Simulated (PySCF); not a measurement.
```yaml
atoms:
  - { symbol: B, position_ang: [0.0000, 0.0000, -1.5390] }
  - { symbol: Se, position_ang: [0.0000, 0.0000, 0.2120] }
```

Theory: PBE0/6-31G(d,p), non-relativistic, at a bond length of 1.751 Å (PySCF).

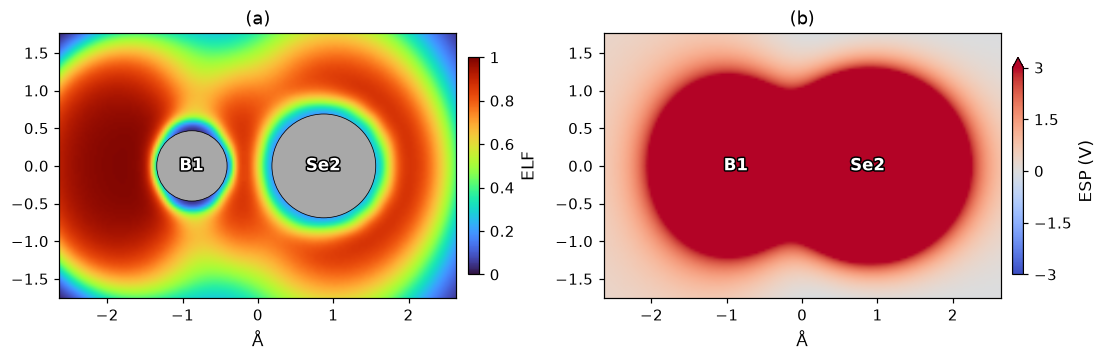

BSe (doublet). (a) ELF; (b) molecular electrostatic potential on a plane that holds the molecular axis. Grey discs cover the atomic cores in the ELF map.

Describe what can be read from this map.

Answer.
- Atoms in the plane: B and Se.
- B–Se (1.75 Å): the ELF peaks at about 0.85 between the atoms (a covalent bond).
- The ELF also peaks beside Se2 and B1, away from the bonds: non-bonding electrons, paired or unpaired.
- The potential has no marked negative region in this plane.
